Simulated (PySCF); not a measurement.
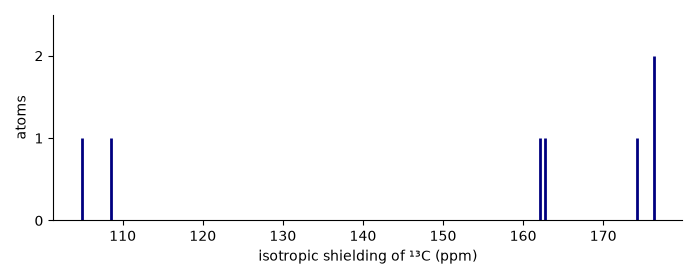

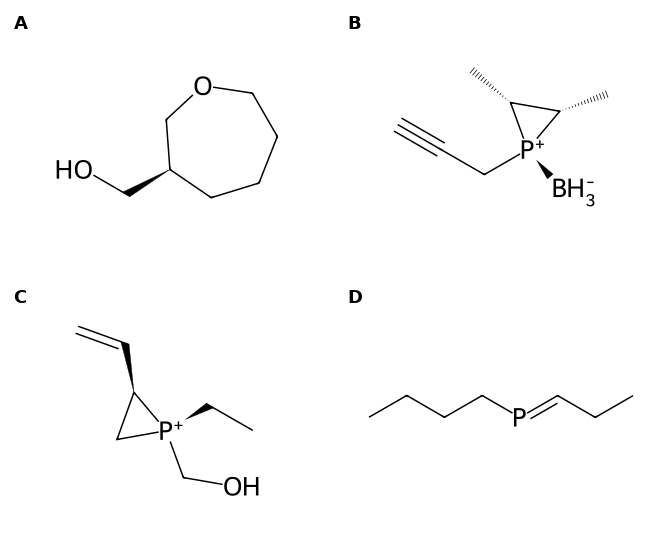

The sticks are computed shieldings of one of the molecules, for one fixed geometry (GFN2-xTB) with near-equal lines merged to their mean. Low shielding means a high chemical shift. Method: GIAO PBE0/pcSseg-1 NMR shielding, non-relativistic, gas phase (PySCF 2.14.0).

Question: Match the spectrum to a structure.

Answer: B, `[BH3-][P@@+]1(CC#C)[C@H](C)[C@@H]1C`. Its 7 C atoms give lines at 104.9, 108.6, 162.1, 162.7, 174.2, 176.3 (2 atoms) ppm.

The geometry is semi-empirical. Around B, P such bond lengths and angles can be off by a tenth of an ångström or more and by several degrees, and values that hang on the shape move with them.

Time and hardware: 4 timed runs behind this (PBE0/pcSseg-1 NMR shielding; inputs of 23 atoms) needed 41 to 60 s of wall time each, on one thread of Arm Neoverse V1 or Arm Neoverse V2. The hosts were shared with other jobs, which can slow a run.
